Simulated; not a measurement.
# Decaying states in the gap of HfZrN2Cl2, part 2 of 3

Aim: relax a made-up compound, HfZrN2Cl2, and see how good a tunnel barrier it would be. It is built by putting Zr for part of the Hf in the HfNCl structure of space group R-3m, with the volume rescaled by atomic radii. The parent structure comes from the Materials Project.

PBE DFT, plane waves, PAW files (the session's first sound run).

So far. Step 2 (Cell and atoms at rest): The largest force component on a free atom ends at 0.0024 eV/Å.

The structure was built from a prototype and need not be the compound's stable phase.

### Step 3. Band edges

The energy window and the wavevectors of the next steps follow from the band edges, so these are searched first, off the mesh as well.

File input.yaml:

```yaml
crystal:
  lattice:
    - [1.8068593248, 1.0431907175, 10.2201847368]
    - [-1.8068593248, 1.0431907175, 10.2201847368]
    - [0.0, -2.0863814351, 10.2201847368]
  atoms:
    - { symbol: Zr, position: [0.8760706854, 0.8760706854, 0.8760706854] }
    - { symbol: Hf, position: [0.1241563022, 0.1241563022, 0.1241563022] }
    - { symbol: "N", position: [0.8049567488, 0.8049567488, 0.8049567488] }
    - { symbol: "N", position: [0.1944966096, 0.1944966096, 0.1944966096] }
    - { symbol: Cl, position: [0.6019504422, 0.6019504422, 0.6019504422] }
    - { symbol: Cl, position: [0.3983692118, 0.3983692118, 0.3983692118] }
kpoints:
  mp_grid: { grid: [8, 8, 8] }
  band_path: { path: [VBM, CBM], npoints: 30 }
scf:
  occupations: { method: fixed }
hamiltonian:
  xc: pbe
output:
  eigenvalues: true
  write_potential: true
  write_density: true
  volumetric_format: npy
  elf: true
```

Started as:

```sh
$ dft run input.yaml --threads 2 --pin off --max-ram 4096MiB --backend cpu --events-out ev --progress --plain --runs-dir out
```

Numbers of over 12 decimals in the logs are rounded to 6 here.

Log:

```text
[...]
Crystal: 6 atoms, lattice volume = 115.584 Å³
Basis set: ecut = 420 eV, 2243 PW (Γ), FFT grids on a1−a2, a2, −a2+a3
Bands: 38, of which v1, the nominal top of the filled ones, is band 31 counted from 1 (30 counted from 0)
Symmetry: 6 space group operations
[...]
k-points: 65 of 512 (time reversal used)
[...]
SCF iter   1: F=—  HF=-22843.147450 eV  |F-HF|=—  |Δ(HF+E_count)|=         —  Δρ=2.95e-3  dr2=2.71e-2  ethr=1.77e-3  ⟨swp⟩=5.0  Hψ=8034  notcnv=0  defer=318
[...]
SCF iter   8: F=-22843.143340 eV  HF=-22843.143340 eV  |F-HF|=9.03e-8  |Δ(HF+E_count)|=   3.30e-7  Δρ=7.74e-6  dr2=9.43e-8  ethr=1.61e-10  ⟨swp⟩=11.3  Hψ=9131  notcnv=0
SCF 1 converged in 8 iterations: F = -22843.143340 eV  dr2 = 9.43e-8
[...]
NSCF: frozen V_eff on 32 k-points
[...]
SCF converged after 8 iterations
Free energy (F): -22843.143340 eV
[...]
Internal energy: -22843.143340 eV  (E = F + TS)
E sigma→0 (E₀):  -22843.143340 eV
Fermi energy:    7.704257 eV
[...]
--- Band table (eV; the first three rows and the last of 65) ---
  k-point 0: bands = [... 27 lower, 6.3319, 6.3884, 6.3884, 7.7043, 10.7307, 10.7307, 11.4315, 11.9489, ... 3 higher]
  k-point 1: bands = [... 27 lower, 6.0731, 6.1178, 6.3802, 7.5919, 10.8371, 10.8779, 11.5019, 12.0637, ... 3 higher]
  k-point 2: bands = [... 27 lower, 5.8255, 6.0235, 6.3368, 7.2561, 11.0646, 11.1569, 11.9233, 12.3126, ... 3 higher]
  k-point 64: bands = [... 27 lower, 6.3243, 6.3972, 6.3972, 7.5921, 10.7307, 10.7307, 11.4434, 11.9433, ... 3 higher]
```

It took 30 s on 2 threads of Intel Xeon Platinum 8559C (Emerald Rapids), shared host; peak memory 0.57 GiB; 58 s of CPU time.

Reading the cycles: dr2 is the Hartree energy of the density residual (eV), the measure of convergence; HF is the Harris–Foulkes estimate of the energy, which meets the free energy F at convergence.

This step gave:

```
Fermi energy        : 7.704 eV
gap on the k-mesh   : 2.149 eV
gap on path         : 2.029 eV, by band count; negative where bands overlap
direct gap on path  : 2.261 eV
edge places on path : 0, 1.156 1/A along the path
```

The electronic bands at the labelled points (eV, zero at the Fermi level (highest filled level under fixed occupations); v1 is the highest filled band, c1 the lowest empty one):

| point | v4 | v3 | v2 | v1 | c1 | c2 | c3 | c4 |
| --- | --- | --- | --- | --- | --- | --- | --- | --- |
| VBM | -1.37 | -1.32 | -1.32 | 0.00 | 3.03 | 3.03 | 3.73 | 4.24 |
| CBM | -2.09 | -1.42 | -1.36 | -0.23 | 2.03 | 3.26 | 4.60 | 5.19 |

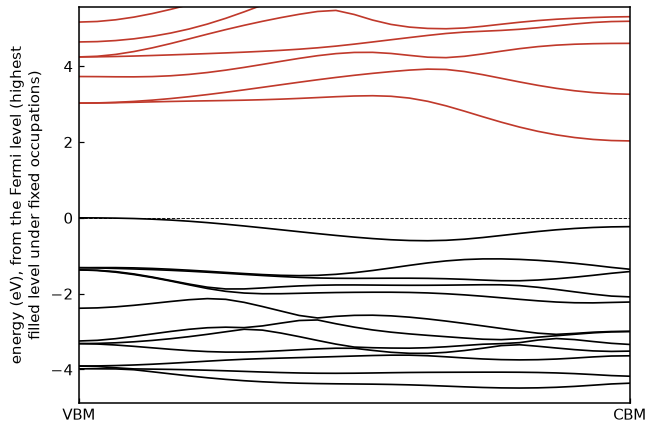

Electronic bands along the path; lines of filled and empty bands in two colours.

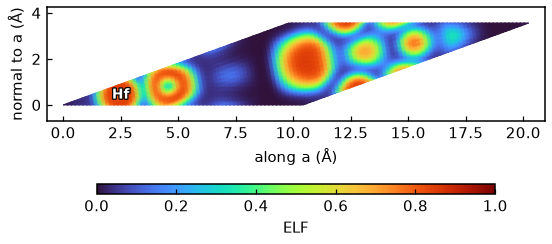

ELF in the ac plane of the cell as run, not the conventional one, at fractional y = 0.124, with atoms of Hf within 0.2 Å of it. It is the smooth field of the valence electrons, not physical close to the nuclei.

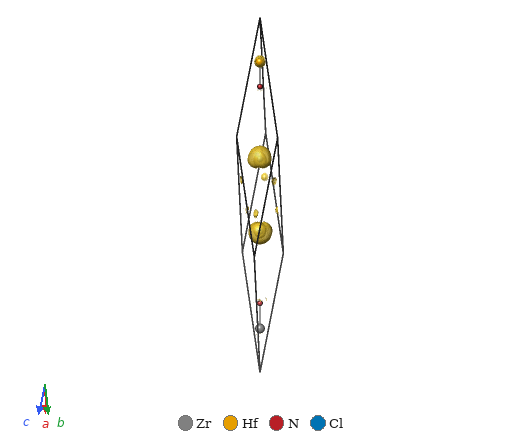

Surface of ELF = 0.82. Drawn on the cell as run, not the conventional one. Bonds to atoms that aren't drawn are left out.

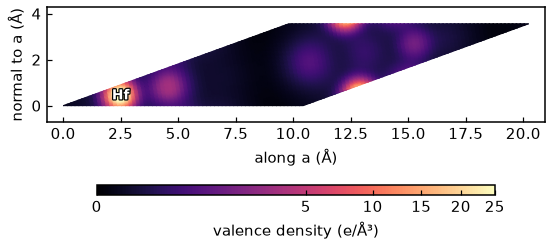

Valence density in the ac plane of the cell as run, not the conventional one, at fractional y = 0.124, with atoms of Hf within 0.2 Å of it. It is the smooth field of the valence electrons, not physical close to the nuclei. The colour scale is stretched toward low values.

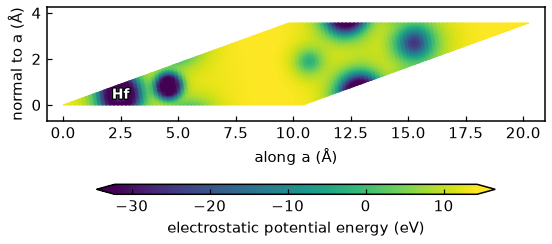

Electrostatic potential energy in the ac plane of the cell as run, not the conventional one, at fractional y = 0.124, with atoms of Hf within 0.2 Å of it. With pseudopotentials it is smooth inside the atoms' cores, unlike the true potential.

The searched edges give 2.03 eV, under the 2.15 eV of the mesh, which misses an edge.

### Step 4. Complex bands

This step: PBE DFT, plane waves, PAW files; complex bands by layer matching along the plane's normal.

The same crystal is laid in a cell whose first two vectors span the (101) plane (indices of the standard conventional cell, whose axes can be ordered otherwise than in the bulk input). At fixed energy and wavevector in the plane the solver finds all kz, real and complex. A few wavevectors are listed, (0, 0) and (0.0781, 0.3307) in units of the plane's reciprocal vectors; the slowest state needn't be among them.

File input.yaml:

```yaml
crystal:
  lattice:
    - [10.430971362, 0.0, 0.0]
    - [0.625970584, 3.559090236, 0.0]
    - [0.625970584, 1.724497459, 3.113395545]
  atoms:
    - { symbol: Zr, position: [0.6282120562, 0.1239293146, 0.1239293146] }
    - { symbol: Hf, position: [0.3724689066, 0.8758436978, 0.8758436978] }
    - { symbol: "N", position: [0.4148702464, 0.1950432512, 0.1950432512] }
    - { symbol: "N", position: [0.5834898288, 0.8055033904, 0.8055033904] }
    - { symbol: Cl, position: [0.8058513266, 0.3980495578, 0.3980495578] }
    - { symbol: Cl, position: [0.1951076354, 0.6016307882, 0.6016307882] }
kpoints:
  mp_grid: { grid: [8, 8, 8] }
scf:
  occupations: { method: fixed }
hamiltonian:
  xc: pbe
output:
  eigenvalues: true
  transmission:
    leads: [[0, 0]]
    kpoints: [[0.0, 0.0], [0.0781, 0.3307]]
    e_range: [-1.0, 3.03]
    de: 0.08
```

Log:

```text
[...]
Crystal: 6 atoms, lattice volume = 115.584 Å³
Basis set: ecut = 420 eV, 2243 PW (Γ)
Bands: 38, of which v1, the nominal top of the filled ones, is band 31 counted from 1 (30 counted from 0)
Symmetry: 6 space group operations
[...]
k-points: 65 of 512 (time reversal used)
[...]
SCF iter   1: F=—  HF=-22843.147431 eV  |F-HF|=—  |Δ(HF+E_count)|=         —  Δρ=2.95e-3  dr2=2.71e-2  ethr=1.77e-3  ⟨swp⟩=5.0  Hψ=8064  notcnv=0  defer=320
[...]
SCF iter   8: F=-22843.143340 eV  HF=-22843.143340 eV  |F-HF|=9.33e-8  |Δ(HF+E_count)|=   3.29e-7  Δρ=7.89e-6  dr2=9.70e-8  ethr=1.61e-10  ⟨swp⟩=11.3  Hψ=9125  notcnv=0
SCF 1 converged in 8 iterations: F = -22843.143340 eV  dr2 = 9.70e-8
[...]
transmission: 6 of 12 steps passed
transmission: 12 of 12 steps passed
SCF converged after 8 iterations
Free energy (F): -22843.143340 eV
[...]
Internal energy: -22843.143340 eV  (E = F + TS)
E sigma→0 (E₀):  -22843.143340 eV
Fermi energy:    7.704258 eV
[...]
--- Band table (eV; the first three rows and the last of 65) ---
  k-point 0: bands = [... 27 lower, 6.3319, 6.3884, 6.3884, 7.7043, 10.7307, 10.7307, 11.4315, 11.9489, ... 3 higher]
  k-point 1: bands = [... 27 lower, 6.0731, 6.1178, 6.3802, 7.5919, 10.8371, 10.8778, 11.5019, 12.0637, ... 3 higher]
  k-point 2: bands = [... 27 lower, 5.8255, 6.0235, 6.3368, 7.2561, 11.0646, 11.1569, 11.9233, 12.3126, ... 3 higher]
  k-point 64: bands = [... 27 lower, 6.3243, 6.3972, 6.3972, 7.5921, 10.7307, 10.7307, 11.4434, 11.9433, ... 3 higher]
--- Transmission ---
  basis      : 325 plane waves across, 6 finite elements along
  points     : 2, as listed
  energies   : 51 from -1.000000 to 3.000000 eV about the Fermi level, 0.080000 eV apart; the leads are filled to 1.074678 eV, and channels, transmission and decay are at 1.080000 eV
  crystal 0  : Cl2N2Hf1Zr1, at the sites [0, 0], period 3.1134 Å: whole cells are its period
    offset         : up to 0.0000 Å between an atom of the period and one for which it stands
    channels       : 0.000000e0 a spin
    conductance    : none, the energies end too early or step too widely for 300 K: set another output.transmission.e_range or a lower de, or, where they end at an eighth of basis.ecutwfc, a higher one
    slowest decay  : 0.3755 /Å at (0.0000, 0.0000)
```

It took 62 s on 2 threads; peak memory 1.1 GiB; 1.7 min of CPU time.

This step gave:

| Property | Result |
| --- | --- |
| level to which the leads are filled | 1.075 eV from the Fermi level |
| decay constant at the filling level, zone centre | 0.3755 Å⁻¹ |
| decay constant at the filling level, slowest listed point | 0.3755 Å⁻¹ |

K parallel (0, 0); values up to 1.5 1/Å, a degenerate pair printed once or twice; energies at which all values exceed this have no row. The Im kz of the slowest decaying states by energy, zero at the highest filled level on the SCF mesh:

| energy (eV) | decay 1 (Å⁻¹) | decay 2 (Å⁻¹) | decay 3 (Å⁻¹) | decay 4 (Å⁻¹) |
| --- | --- | --- | --- | --- |
| -1.0000 | 0.189 | 0.292 | 0.337 | 0.365 |
| -0.7600 | 0.0315 | 0.214 | 0.259 | 0.263 |
| -0.5200 | 0.191 | 0.234 | 0.305 | 0.354 |
| -0.2800 | 0.241 | 0.255 | 0.340 | 0.412 |
| -0.0400 | 0.215 | 0.297 | 0.369 | 0.438 |
| 0.2800 | 0.280 | 0.337 | 0.400 | 0.454 |
| 0.5200 | 0.328 | 0.358 | 0.417 | 0.456 |
| 0.7600 | 0.356 | 0.375 | 0.428 | 0.444 |
| 1.0000 | 0.372 | 0.388 | 0.427 | 0.433 |
| 1.2400 | 0.381 | 0.398 | 0.410 | 0.431 |
| 1.4800 | 0.387 | 0.392 | 0.404 | 0.422 |
| 1.7200 | 0.372 | 0.392 | 0.404 | 0.409 |
| 1.9600 | 0.350 | 0.372 | 0.399 | 0.410 |
| 2.2800 | 0.317 | 0.329 | 0.400 | 0.409 |
| 2.5200 | 0.287 | 0.291 | 0.398 | 0.406 |
| 2.7600 | 0.233 | 0.251 | 0.334 | 0.376 |
| 3.0000 | 0.0868 | 0.117 | 0.205 | 0.315 |

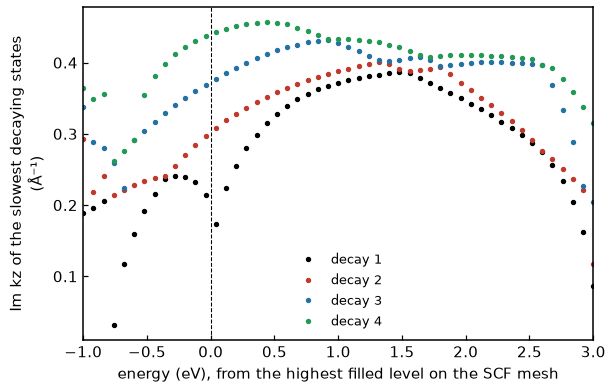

Im kz of the slowest decaying states, plotted against energy.

K parallel (0.0781, 0.3307); values up to 1.5 1/Å, a degenerate pair printed once or twice; energies at which all values exceed this have no row. Table of Im kz of the slowest decaying states by energy, zero at the highest filled level on the SCF mesh:

| energy (eV) | decay 1 (Å⁻¹) | decay 2 (Å⁻¹) | decay 3 (Å⁻¹) | decay 4 (Å⁻¹) |
| --- | --- | --- | --- | --- |
| -1.000 | 0.252 | 0.263 | 0.401 | 0.423 |
| -0.520 | 0.284 | 0.303 | 0.451 | 0.456 |
| -0.040 | 0.250 | 0.404 | 0.419 | 0.428 |
| 0.520 | 0.424 | 0.426 | 0.454 | 0.463 |
| 1.000 | 0.429 | 0.437 | 0.458 | 0.466 |
| 1.480 | 0.317 | 0.463 | 0.467 | 0.475 |
| 1.960 | 0.106 | 0.455 | 0.462 | 0.464 |
| 2.520 | 0.351 | 0.409 | 0.432 | 0.450 |
| 3.000 | 0.206 | 0.239 | 0.380 | 0.394 |

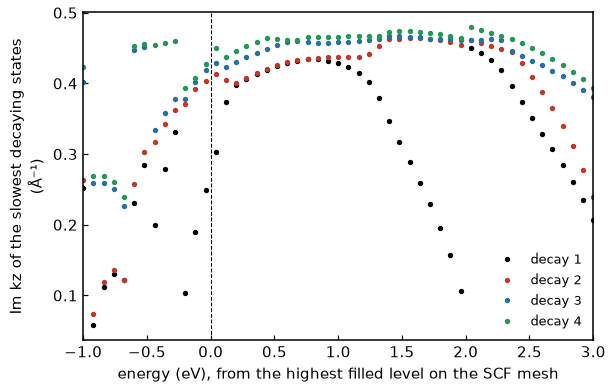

Im kz of the slowest decaying states against energy.

At the listed wavevectors the last open channel is at -0.04 eV and the next at +2.04 eV on the grid. At +1.08 eV, the grid energy nearest the filling level (the middle of the gap on the SCF mesh), the slowest state at the listed wavevectors decays with κ = 0.376 Å⁻¹, its amplitude falling by e over 2.7 Å. Through 1 nm of this crystal that state's transmission falls by exp(−2 × 0.376 Å⁻¹ × 10 Å) = 5.5e-4.

### Step 5. Decay over the two-dimensional zone

The listed points could miss the slowest state, so one energy near mid-gap is solved on a mesh of 4×14.

Changes to input.yaml since step 4:

```diff
@@ -20,6 +20,2 @@
   eigenvalues: true
-  transmission:
-    leads: [[0, 0]]
-    kpoints: [[0.0, 0.0], [0.0781, 0.3307]]
-    e_range: [-1.0, 3.03]
-    de: 0.08
+  transmission: { leads: [[0, 0]], kmesh: [4, 14], e_range: [1.01, 1.02], de: 0.05 }
```

Log:

```text
[...]
Crystal: 6 atoms, lattice volume = 115.584 Å³
Basis set: ecut = 420 eV, 2243 PW (Γ)
Bands: 38, of which v1, the nominal top of the filled ones, is band 31 counted from 1 (30 counted from 0)
Symmetry: 6 space group operations
[...]
k-points: 65 of 512 (time reversal used)
[...]
SCF iter   1: F=—  HF=-22843.147431 eV  |F-HF|=—  |Δ(HF+E_count)|=         —  Δρ=2.95e-3  dr2=2.71e-2  ethr=1.77e-3  ⟨swp⟩=5.0  Hψ=8064  notcnv=0  defer=320
[...]
SCF iter   8: F=-22843.143340 eV  HF=-22843.143340 eV  |F-HF|=9.33e-8  |Δ(HF+E_count)|=   3.29e-7  Δρ=7.89e-6  dr2=9.70e-8  ethr=1.61e-10  ⟨swp⟩=11.3  Hψ=9125  notcnv=0
SCF 1 converged in 8 iterations: F = -22843.143340 eV  dr2 = 9.70e-8
[...]
transmission: 15 of 150 steps passed
transmission: 30 of 150 steps passed
[...]
transmission: 150 of 150 steps passed
SCF converged after 8 iterations
Free energy (F): -22843.143340 eV
[...]
Internal energy: -22843.143340 eV  (E = F + TS)
E sigma→0 (E₀):  -22843.143340 eV
Fermi energy:    7.704258 eV
[...]
--- Band table (eV; the first three rows and the last of 65) ---
  k-point 0: bands = [... 27 lower, 6.3319, 6.3884, 6.3884, 7.7043, 10.7307, 10.7307, 11.4315, 11.9489, ... 3 higher]
  k-point 1: bands = [... 27 lower, 6.0731, 6.1178, 6.3802, 7.5919, 10.8371, 10.8778, 11.5019, 12.0637, ... 3 higher]
  k-point 2: bands = [... 27 lower, 5.8255, 6.0235, 6.3368, 7.2561, 11.0646, 11.1569, 11.9233, 12.3126, ... 3 higher]
  k-point 64: bands = [... 27 lower, 6.3243, 6.3972, 6.3972, 7.5921, 10.7307, 10.7307, 11.4434, 11.9433, ... 3 higher]
--- Transmission ---
  basis      : 325 plane waves across, 5 finite elements along
  points     : 30, standing for a mesh of 4 x 14
  energies   : 1 from 1.010000 to 1.010000 eV about the Fermi level; the leads are filled to 1.074678 eV, and channels, transmission and decay are at 1.010000 eV
[...]
channels       : 0.000000e0 a spin
    conductance    : none, crystal 0 has no channel at the energies, or these end too early or step too widely for 300 K: set another output.transmission.e_range or a lower de, or, where they end at an eighth of basis.ecutwfc, a higher one
    slowest decay  : 0.3688 /Å at (0.2500, 0.0000)
```

The job ended after 44 s (2 threads; peak memory 1.1 GiB).

This step gave:

```
least decay constant on the mesh : 0.3688 Å⁻¹
```

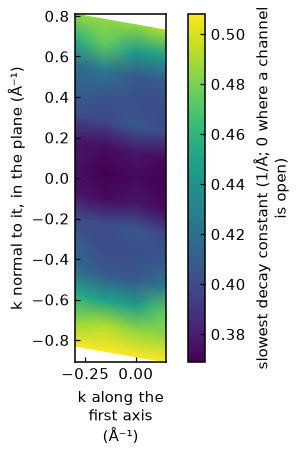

Slowest decay constant (1/Å; 0 where a channel is open) over k1 and k2. At 1.0100 eV from the Fermi level.

The least value on the mesh is 0.369 Å⁻¹ at +1.01 eV. At that energy the listed points give about 0.372 Å⁻¹ by interpolation, so the mesh holds no clearly slower state.

### Step 6. Band edges at another level, cutoff 500 eV

This step: r2SCAN DFT, plane waves, PAW files.

The edges again with r2SCAN, at the same atoms. Against that run the cutoff is 500 eV against 420.

File input.yaml:

```yaml
crystal:
  lattice:
    - [1.8068593248, 1.0431907175, 10.2201847368]
    - [-1.8068593248, 1.0431907175, 10.2201847368]
    - [0.0, -2.0863814351, 10.2201847368]
  atoms:
    - { symbol: Zr, position: [0.8760706854, 0.8760706854, 0.8760706854] }
    - { symbol: Hf, position: [0.1241563022, 0.1241563022, 0.1241563022] }
    - { symbol: "N", position: [0.8049567488, 0.8049567488, 0.8049567488] }
    - { symbol: "N", position: [0.1944966096, 0.1944966096, 0.1944966096] }
    - { symbol: Cl, position: [0.6019504422, 0.6019504422, 0.6019504422] }
    - { symbol: Cl, position: [0.3983692118, 0.3983692118, 0.3983692118] }
kpoints:
  mp_grid: { grid: [8, 8, 8] }
  band_path: { path: [VBM, CBM], npoints: 30 }
scf:
  occupations: { method: fixed }
hamiltonian:
  xc: r2scan
output:
  eigenvalues: true
```

Log:

```text
[...]
Crystal: 6 atoms, lattice volume = 115.584 Å³
Basis set: ecut = 500 eV, 2965 PW (Γ), FFT grids on a1−a3, a2−a3, a3, exchange–correlation on 108×108×320 points (64 copies of the dense FFT grid, shifted against one another)
Bands: 38, of which v1, the nominal top of the filled ones, is band 31 counted from 1 (30 counted from 0)
Symmetry: 6 space group operations
[...]
k-points: 65 of 512 (time reversal used)
[...]
SCF iter   1: F=—  HF=-22877.403541 eV  |F-HF|=—  |Δ(HF+E_count)|=         —  Δρ=8.47e-3  dr2=1.15e-1  dr2_τ=3.22e-1  ethr=1.77e-3  ⟨swp⟩=5.0  Hψ=8580  notcnv=0  defer=325
[...]
SCF iter   8: F=-22877.491192 eV  HF=-22877.491192 eV  |F-HF|=4.08e-8  |Δ(HF+E_count)|=   8.98e-7  Δρ=5.60e-6  dr2=5.55e-8  dr2_τ=6.64e-9  ethr=1.61e-10  ⟨swp⟩=10.0  Hψ=9800  notcnv=0
SCF 1 converged in 8 iterations: F = -22877.491192 eV  dr2 = 5.55e-8
[...]
SCF converged after 8 iterations
Free energy (F): -22877.491192 eV
[...]
Internal energy: -22877.491192 eV  (E = F + TS)
E sigma→0 (E₀):  -22877.491192 eV
Fermi energy:    7.483337 eV
[...]
--- Band table (eV; the first three rows and the last of 65) ---
  k-point 0: bands = [... 27 lower, 5.9943, 6.0463, 6.0463, 7.4833, 10.8955, 10.8955, 11.5861, 12.1204, ... 3 higher]
  k-point 1: bands = [... 27 lower, 5.7391, 5.7800, 6.0433, 7.3624, 10.9973, 11.0382, 11.6610, 12.2370, ... 3 higher]
  k-point 2: bands = [... 27 lower, 5.4884, 5.7021, 6.0166, 7.0138, 11.2172, 11.3193, 12.0878, 12.4901, ... 3 higher]
  k-point 64: bands = [... 27 lower, 5.9876, 6.0542, 6.0542, 7.3826, 10.8955, 10.8955, 11.6005, 12.1149, ... 3 higher]
```

Elapsed: 33 s, on 2 threads; peak memory 0.8 GiB; 65 s of CPU time.

Numbers from this step:

```yaml
free_energy: -22877.4912 eV
fermi_energy: 7.483 eV
gap_on_the_k_mesh: 2.443 eV
gap_on_path: 2.314 eV, by band count; negative where bands overlap
direct_gap_on_path: 2.592 eV
edge_places_on_path: 0, 1.159 1/A along the path
```

Electronic bands along the path, in eV, zero at the Fermi level (highest filled level under fixed occupations); v1 is the highest filled band, c1 the lowest empty one:

| point | v4 | v3 | v2 | v1 | c1 | c2 | c3 | c4 |
| --- | --- | --- | --- | --- | --- | --- | --- | --- |
| VBM | -1.49 | -1.44 | -1.44 | 0.00 | 3.41 | 3.41 | 4.10 | 4.64 |
| CBM | -2.18 | -1.50 | -1.43 | -0.28 | 2.31 | 3.61 | 5.00 | 5.62 |

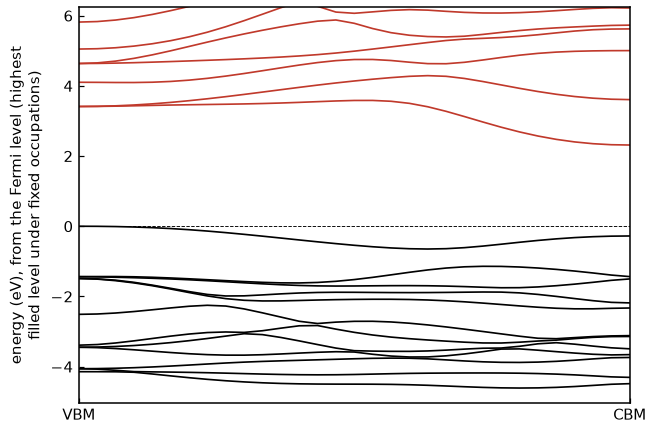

Electronic bands along the path; lines of filled and empty bands in two colours.

The searched edges give 2.31 eV, under the 2.44 eV of the mesh, which misses an edge.

For the gap on path, step 3 gave 2.03 eV; this run, with r2SCAN and cutoff 500 eV, gives 2.31 eV.

(Continued in part 3 of 3.)

[Logs are printed without paths, hosts, clocks, repeated set-up lines and the standing remarks that a program may print on its own settings, such as how far it seeks lower states.]

[Hosts, paths, dates, database ids (printed as entryN), source tags and the programs' standing remarks are cut or masked in the printed files.]
